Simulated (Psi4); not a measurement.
Excited-state calculation, with input and output: CH₇NOSi

CH₇NOSi, SMILES CO[SiH2]N, computed with TDA (B3LYP)/6-311+G**, RKS (Psi4 1.11).

The geometry comes from this level: PBE0-D4/def2-TZVP.

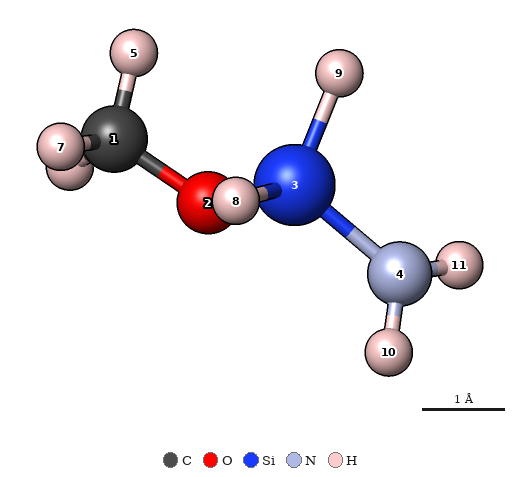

Fig. 1: The input geometry (ball-and-stick view, seen at a tilt; atoms are numbered from 1 in the order of the input).

### Input file (calc.inp)
```python
memory 1600 mb

molecule molecule1 {
  0 1
  C     -0.655300     1.711900     0.500200
  O     -0.610600     0.508700    -0.227100
  Si     0.533800    -0.642700     0.054300
  N      0.344700    -2.006900    -0.943700
  H      0.258400     2.302900     0.362300
  H     -1.501500     2.301200     0.142400
  H     -0.790700     1.531800     1.573800
  H      0.421900    -1.079900     1.472300
  H      1.874600    -0.055000    -0.212100
  H     -0.403400    -2.661100    -0.783300
  H      0.593600    -1.968000    -1.918400
  symmetry c1
}

set globals {
  basis                6-311+G**
  puream               true
  scf_type             pk
  dft_radial_points    99
  dft_spherical_points 590
  save_jk              true
}

from psi4.driver.procrouting.response.scf_response import tdscf_excitations
E, wfn = energy("b3lyp", return_wfn=True)
states = tdscf_excitations(wfn, states=2, tda=True)
```

Hardware: 1 thread of AMD EPYC (Zen 3), 24 GiB of memory available, shared host.

Launched with:
```bash
psi4 -n 1 calc.inp calc.out
```

### Output
```
Psi4 1.11 release

   => Loading Basis Set <=

    Name: 6-311+G**
    Role: ORBITAL
    Keyword: BASIS

         ---------------------------------------------------------
                                   SCF
                              RKS Reference
                        1 Threads,   1525 MiB Core
         ---------------------------------------------------------

  ==> Geometry <==

    Molecular point group: c1
    Full point group: C1

    Geometry (in Angstrom), charge = 0, multiplicity = 1:

       Center              X                  Y                   Z               Mass
    ------------   -----------------  -----------------  -----------------  -----------------
         C           -0.688888244624     1.932974713164     0.612930745098    12.000000000000
         O           -0.644188244624     0.729774713164    -0.114369254902    15.994914619570
         SI           0.500211755376    -0.421625286836     0.167030745098    27.976926534650
         N            0.311111755376    -1.785825286836    -0.830969254902    14.003074004430
         H            0.224811755376     2.523974713164     0.475030745098     1.007825032230
         H           -1.535088244624     2.522274713164     0.255130745098     1.007825032230
         H           -0.824288244624     1.752874713164     1.686530745098     1.007825032230
         H            0.388311755376    -0.858825286836     1.585030745098     1.007825032230
         H            1.841011755376     0.166074713164    -0.099369254902     1.007825032230
         H           -0.436988244624    -2.440025286836    -0.670569254902     1.007825032230
         H            0.560011755376    -1.746925286836    -1.805669254902     1.007825032230

  Running in c1 symmetry.

  Rotational constants: A =      0.67060  B =      0.10398  C =      0.09620 [cm^-1]
  Rotational constants: A =  20104.01675  B =   3117.36821  C =   2884.00788 [MHz]
  Nuclear repulsion =  180.915586265184970

  Charge       = 0
  Multiplicity = 1
  Electrons    = 42
  Nalpha       = 21
  Nbeta        = 21

  ==> Algorithm <==

  SCF Algorithm Type is PK.
  DIIS enabled.
  MOM disabled.
  Fractional occupation disabled.
  Guess Type is SAD.
  Energy threshold   = 1.00e-06
  Density threshold  = 1.00e-06
  Integral threshold = 1.00e-12

  ==> Primary Basis <==

  Basis Set: 6-311+G**
    Blend: 6-311+G**
    Number of shells: 72
    Number of basis functions: 138
    Number of Cartesian functions: 142
    Spherical Harmonics?: true
    Max angular momentum: 2

  ==> DFT Potential <==

   => LibXC <=

    Version 7.1.2

   => Composite Functional: B3LYP <=

    B3LYP Hyb-GGA Exchange-Correlation Functional

    Deriv               =              1
    GGA                 =           TRUE
    Meta                =          FALSE

    Exchange Hybrid     =           TRUE
    MP2 Hybrid          =          FALSE

   => Exchange Functionals <=

    0.0800   Slater exchange
    0.7200         Becke 88

   => Exact (HF) Exchange <=

    0.2000               HF

   => Correlation Functionals <=

    0.1900   Vosko, Wilk & Nusair (VWN5_RPA)
    0.8100   Lee, Yang & Parr

   => LibXC Density Thresholds  <==

    XC_HYB_GGA_XC_B3LYP:  1.00E-15

   => Molecular Quadrature <=

    Radial Scheme          =       TREUTLER
    Pruning Scheme         =           NONE
    Nuclear Scheme         =       TREUTLER

    Blocking Scheme        =         OCTREE
    BS radius alpha        =              1
    Pruning alpha          =              1
    Radial Points          =             99
    Spherical Points       =            590
    Total Points           =         611549
    Total Blocks           =           4286
    Max Points             =            256
    Max Functions          =            135
    Weights Tolerance      =       1.00E-15

  ==> Integral Setup <==

  Using in-core PK algorithm.
   Calculation information:
      Number of atoms:                  11
      Number of AO shells:              72
      Number of primitives:            124
      Number of atomic orbitals:       142
      Number of basis functions:       138

      Integral cutoff                 1.00e-12
      Number of threads:                 1

  Performing in-core PK
  Using 91996872 doubles for integral storage.
  We computed 2906769 shell quartets total.
  Whereas there are 3454506 unique shell quartets.

  ==> DiskJK: Disk-Based J/K Matrices <==

    J tasked:                  Yes
    K tasked:                  Yes
    wK tasked:                  No
    Memory [MiB]:             1029
    Schwarz Cutoff:          1E-12

  Cached 6.3% of DFT collocation blocks in 0.108 [GiB].

  Minimum eigenvalue in the overlap matrix is 1.1312222805E-03.
  Reciprocal condition number of the overlap matrix is 1.3219428189E-04.
    Using symmetric orthogonalization.

  ==> Pre-Iterations <==

  SCF Guess: Superposition of Atomic Densities via on-the-fly atomic UHF (no occupation information).

   -------------------------
    Irrep   Nso     Nmo
   -------------------------
     A        138     138
   -------------------------
    Total     138     138
   -------------------------

  ==> Iterations <==

                        Total Energy        Delta E     RMS |[F,P]|

   @RKS iter SAD:  -461.25436382957491   -4.61254e+02   0.00000e+00
   @RKS iter   1:  -461.38997292303975   -1.35609e-01   8.37816e-03 ADIIS/DIIS
   @RKS iter   2:  -460.44612732308974    9.43846e-01   1.27524e-02 ADIIS/DIIS
   @RKS iter   3:  -461.90848683964987   -1.46236e+00   1.66529e-03 ADIIS/DIIS
   @RKS iter   4:  -461.92153170699834   -1.30449e-02   9.84745e-04 ADIIS/DIIS
   @RKS iter   5:  -461.92800991270161   -6.47821e-03   2.46613e-04 ADIIS/DIIS
   @RKS iter   6:  -461.92840406873398   -3.94156e-04   7.57696e-05 DIIS
   @RKS iter   7:  -461.92845237669167   -4.83080e-05   1.10661e-05 DIIS
   @RKS iter   8:  -461.92845332601314   -9.49321e-07   2.63698e-06 DIIS
   @RKS iter   9:  -461.92845339527730   -6.92642e-08   2.82703e-07 DIIS
  Energy and wave function converged.

  ==> Post-Iterations <==

   Electrons on quadrature grid:
      Ntotal   =   42.0000015699 ; deviation = 1.570e-06

    Orbital Energies [Eh]
    ---------------------

    Doubly Occupied:

       1A    -66.116488     2A    -19.114833     3A    -14.294555
       4A    -10.219127     5A     -5.287133     6A     -3.646296
       7A     -3.645438     8A     -3.644544     9A     -1.017177
      10A     -0.856196    11A     -0.689047    12A     -0.547044
      13A     -0.500810    14A     -0.467860    15A     -0.455852
      16A     -0.452206    17A     -0.390983    18A     -0.349966
      19A     -0.313383    20A     -0.283521    21A     -0.277775

    Virtual:

      22A     -0.005701    23A      0.006235    24A      0.024505
      25A      0.032153    26A      0.038544    27A      0.058578
      28A      0.060315    29A      0.063937    30A      0.086787
      31A      0.103079    32A      0.113238    33A      0.115642
      34A      0.125813    35A      0.143011    36A      0.146708
      37A      0.165478    38A      0.176645    39A      0.179602
      40A      0.184594    41A      0.201782    42A      0.227237
      43A      0.245325    44A      0.262443    45A      0.272468
      46A      0.276729    47A      0.297698    48A      0.321353
      49A      0.356167    50A      0.375004    51A      0.396608
      52A      0.419268    53A      0.432182    54A      0.460652
      55A      0.521275    56A      0.541604    57A      0.547220
      58A      0.592623    59A      0.595586    60A      0.609562
      61A      0.669025    62A      0.679916    63A      0.708637
      64A      0.751541    65A      0.835642    66A      0.837307
      67A      0.859693    68A      0.886627    69A      0.930395
      70A      0.994555    71A      1.009102    72A      1.026577
      73A      1.085692    74A      1.165374    75A      1.171948
      76A      1.202020    77A      1.230084    78A      1.257958
      79A      1.285516    80A      1.325316    81A      1.433552
      82A      1.446403    83A      1.491060    84A      1.501432
      85A      1.537203    86A      1.547411    87A      1.559893
      88A      1.632430    89A      1.636852    90A      1.672207
      91A      1.681718    92A      1.736253    93A      1.782901
      94A      1.824551    95A      1.943154    96A      1.973441
      97A      2.028567    98A      2.039243    99A      2.086816
     100A      2.130728   101A      2.175092   102A      2.405448
     103A      2.420561   104A      2.422247   105A      2.449754
     106A      2.463111   107A      2.487808   108A      2.503568
     109A      2.575262   110A      2.593612   111A      2.671457
     112A      2.698913   113A      2.786767   114A      2.797137
     115A      2.932956   116A      2.945794   117A      3.007973
     118A      3.032299   119A      3.076570   120A      3.161859
     121A      3.360669   122A      3.780942   123A      3.803957
     124A      3.875223   125A      4.043323   126A      4.298294
     127A      4.727603   128A      5.024649   129A      5.075914
     130A      5.535416   131A      5.784443   132A     11.412883
     133A     11.450769   134A     11.545084   135A     23.900618
     136A     35.562840   137A     49.905434   138A    141.223238

    Final Occupation by Irrep:
              A
    DOCC [    21 ]
    NA   [    21 ]
    NB   [    21 ]

  @RKS Final Energy:  -461.92845339527730

   => Energetics <=

    Nuclear Repulsion Energy =            180.9155862651849702
    One-Electron Energy =                -994.7600940732588697
    Two-Electron Energy =                 387.9513000604338231
    DFT Exchange-Correlation Energy =     -36.0352456476372467
    Empirical Dispersion Energy =           0.0000000000000000
    VV10 Nonlocal Energy =                  0.0000000000000000
    Total Energy =                       -461.9284533952773018

Computation Completed

Properties will be evaluated at   0.000000,   0.000000,   0.000000 [a0]

Properties computed using the SCF density matrix

 Multipole Moments:

 ------------------------------------------------------------------------------------
     Multipole            Electronic (a.u.)      Nuclear  (a.u.)        Total (a.u.)
 ------------------------------------------------------------------------------------

 L = 1.  Multiply by 2.5417464519 to convert [e a0] to [Debye]
 Dipole X            :         -0.3218789            0.2110706           -0.1108083
 Dipole Y            :         -1.7217316            1.7989020            0.0771705
 Dipole Z            :         -1.3832526            1.3424450           -0.0408076
 Magnitude           :                                                    0.1410639

 ------------------------------------------------------------------------------------

	total time  =         29 seconds =       0.48 minutes

******************************************************************************************
**********                               WARNING                                **********
**********       The names of excited state variables changed between 1.5       **********
**********     and 1.6. For a quick solution, remove the symmetry specifier     **********
**********   from the variable name. For full details, see 'Notes on Psivars'   **********
**********                        in the documentation.                         **********
******************************************************************************************

         ---------------------------------------------------------
                         TDSCF excitation energies
         ---------------------------------------------------------

  ==> Options <==

     Residual threshold  : 1.0000e-04
     Initial guess       : denominators
     Reference           : RHF
     Solver type         : TDA (Davidson)

  ==> Requested Excitations <==

      2 singlet states with A symmetry

  ==> Seeking the lowest 2 singlet states with A symmetry

                         Generalized Davidson Solver

  ==> Options <==

    Max number of iterations        = 60
    Eigenvector tolerance           = 1.0000e-04
    Max number of expansion vectors = 400

  => Iterations <=
                           Max[D[value]]     Max[|R|]   # vectors
  DavidsonSolver iter   1:   2.46968e-01  3.83026e-02      8
  DavidsonSolver iter   2:   1.31818e-03  1.19362e-02     10
  DavidsonSolver iter   3:   1.80921e-04  4.64163e-03     12
  DavidsonSolver iter   4:   1.88435e-05  9.77023e-04     14
  DavidsonSolver iter   5:   1.27516e-06  2.57391e-04     16
  DavidsonSolver iter   6:   9.90498e-08  7.13500e-05     18      Converged

******************************************************************************************
**********                               WARNING                                **********
**********  Length-gauge rotatory strengths are **NOT** gauge-origin invariant  **********
******************************************************************************************

                                    Excitation Energy         Total Energy        Oscillator Strength             Rotatory Strength
     #   Sym: GS->ES (Trans)        au              eV              au          au (length)    au (velocity)    au (length)    au (velocity)
    ---- -------------------- --------------- --------------- --------------- --------------- --------------- --------------- ---------------
     1        A->A (1 A)       0.23284         6.33589        -461.69561       0.0523          0.0504         -0.0052         -0.0048
     2        A->A (1 A)       0.24562         6.68359        -461.68284       0.0005          0.0001          0.0009          0.0009

Contributing excitations
Only contributions with abs(coeff) > 1.00e-01 will be printed:

Excited State    1 (1 A):   0.23284 au   195.69 nm f = 0.0523
  Sums of squares: Xssq =  1.000000e+00
     21a  ->  22a     0.992088 (98.424%)

Excited State    2 (1 A):   0.24562 au   185.51 nm f = 0.0005
  Sums of squares: Xssq =  1.000000e+00
     20a  ->  22a    -0.987641 (97.543%)

******************************************************************************************
**********                               WARNING                                **********
**********       The names of excited state variables changed between 1.5       **********
**********     and 1.6. For a quick solution, remove the symmetry specifier     **********
**********   from the variable name. For full details, see 'Notes on Psivars'   **********
**********                        in the documentation.                         **********
******************************************************************************************

    Psi4 run time: 0:01:17.01
```

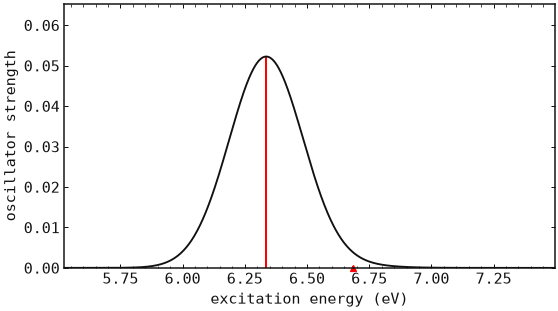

Fig. 2: Computed excitations as sticks (degenerate states added up, dark ones marked on the axis), with a Gaussian envelope of 0.35 eV full width at half maximum, scaled to the tallest. Of the 2 states the lowest lies at 6.34 eV (f = 0.052); the strongest line is at 6.34 eV, or 196 nm (f = 0.052).

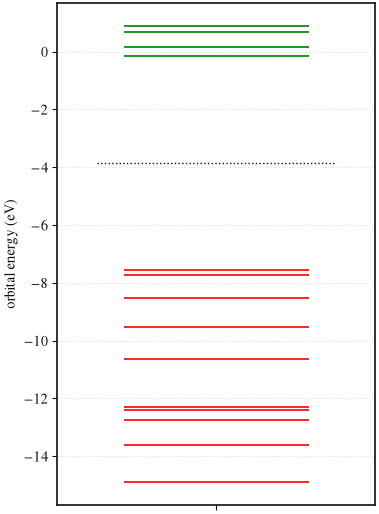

Fig. 3: Orbital energies near the frontier; the dotted line parts filled from empty levels, and levels within 0.02 eV of each other stand side by side. Highest filled −7.56 eV, lowest empty −0.16 eV, 7.40 eV apart.

### Summary

| quantity | value |
| --- | --- |
| outcome | converged |
| total energy | −461.928453 hartree |
| basis functions | 138 |
| HOMO | −7.56 eV |
| LUMO | −0.16 eV |
| dipole moment | 0.36 D |
| lowest excitation | 6.34 eV |
| wall time | 79 s |
| peak memory | 1.1 GiB |
